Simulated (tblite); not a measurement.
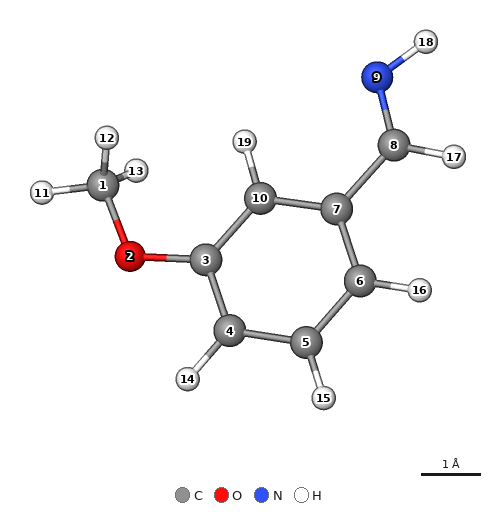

Starting structure of C8H9NO. Style: ball-and-stick. Shown at a tilt.

All numbers below come from GFN2-xTB geometry optimisation, gas phase (tblite).

```xyz
19

C     2.8730    0.9297   -0.2511
O     2.4096   -0.3726    0.0669
C     1.0699   -0.5701    0.1352
C     0.6657   -1.8612    0.4479
C    -0.6868   -2.2075    0.5556
C    -1.6642   -1.2374    0.3118
C    -1.2682    0.0679   -0.0137
C    -2.3046    1.0822   -0.2499
N    -2.0281    2.2999   -0.5580
C     0.0825    0.4025   -0.0978
H     3.9556    0.9165   -0.2552
H     2.5288    1.2225   -1.2501
H     2.5384    1.6612    0.5130
H     1.4283   -2.6283    0.6368
H    -0.9772   -3.2140    0.8036
H    -2.7120   -1.5040    0.3996
H    -3.3639    0.7638   -0.1660
H    -2.9039    2.8292   -0.6852
H     0.3474    1.4290   -0.3507
```

Predict the outcome.

Answer. The largest move after the best rigid fit is that of H18, 0.16 Å. By element the largest moves are H 0.16 Å, N 0.07 Å, C 0.04 Å, O 0.04 Å. Among the contacts that change: C8–N9 1.286 → 1.261 Å, C4–C5 1.400 → 1.380 Å, C3–C10 1.405 → 1.386 Å, C4–H14 1.098 → 1.079 Å. Bond angles that change, for instance: C8–N9–H18 109.4° → 115.4°, N9–C8–H17 119.7° → 124.3°, C7–C8–H17 117.6° → 114.5°. The energy falls by 11.9 kJ/mol in 38 geometry steps.

Final geometry:

```xyz
19

C     2.8327    0.9480   -0.2535
O     2.3841   -0.3475    0.0678
C     1.0437   -0.5688    0.1324
C     0.6565   -1.8730    0.4572
C    -0.6804   -2.2021    0.5492
C    -1.6549   -1.2457    0.3195
C    -1.2810    0.0545   -0.0053
C    -2.2960    1.0727   -0.2496
N    -1.9775    2.2565   -0.5469
C     0.0702    0.3905   -0.0981
H     3.9201    0.8919   -0.2479
H     2.4900    1.2558   -1.2460
H     2.5025    1.6824    0.4877
H     1.4277   -2.6064    0.6335
H    -0.9649   -3.2128    0.8017
H    -2.7010   -1.5051    0.3922
H    -3.3321    0.7156   -0.1520
H    -2.7565    2.8926   -0.6981
H     0.3071    1.4102   -0.3514
```

After the run, drawn alike:

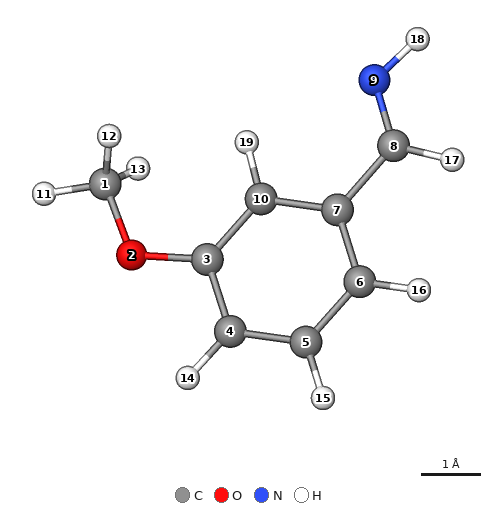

The GFN2-xTB geometry optimisation behind this (19 atoms in its input) took 0.79 s (wall time) on one thread of AMD EPYC, with a peak memory of 0.18 GiB. The host was shared with other jobs.
